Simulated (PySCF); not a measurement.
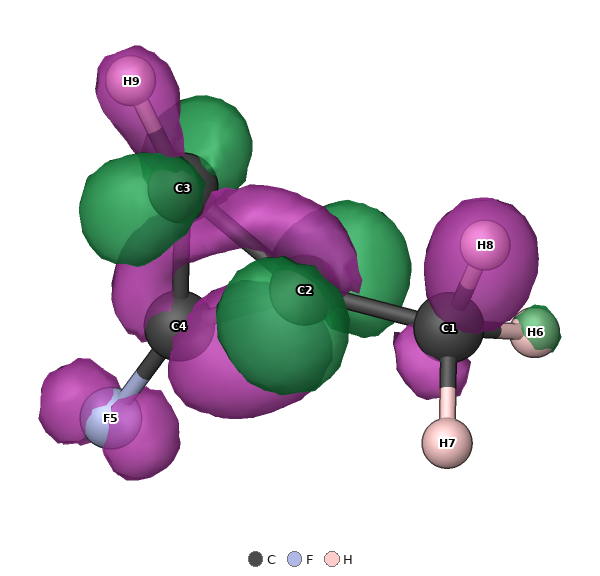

*C4H4F, charge +1, SMILES `Cc1[cH+]c1F`. Unrelaxed difference density of S₁ less the ground state (TDA singlet states), ±0.06 e/Å³; green: gain, purple: loss.*

Level of theory: CAM-B3LYP/aug-cc-pVDZ (PySCF), at a geometry from GFN2-xTB. No frequency check shows the geometry to be a minimum.

Cartesian coordinates (Å):

```
C1       1.9276   -0.4726    0.0058
C2       0.6349    0.1283    0.0022
C3      -0.1788    1.2708   -0.0004
C4      -0.7591    0.0325   -0.0003
F5      -1.8062   -0.6771    0.0002
H6       2.0871   -0.9822   -0.9533
H7       1.9786   -1.2727    0.7514
H8       2.7214    0.2573    0.1575
H9      -0.2781    2.3378   -0.0004
```

### How does the charge move on excitation?

0.75 e is displaced in all, of which about 0.4 e passes between atoms: C4 (0.13 e) and F5 (0.11 e) lose electrons and C2 (0.18 e) and C3 (0.16 e) gain them. The state: 6.84 eV (181 nm), f = 0.001 (very weak); the leading pair carries 100 %; hole on C2 and C4 (23 % each), C1 and C3 (13 % each) and F5 (11 %), electron on C2 (41 %), C3 (30 %) and C4 (9 %); their centroids lie 0.3 Å apart.

Timing: the PySCF run behind this (9 atoms in its input) needed 4.1 min of wall time on one thread of Intel Xeon Platinum 8259CL (Skylake/Cascade Lake). The host was shared with other jobs, which can slow a run.
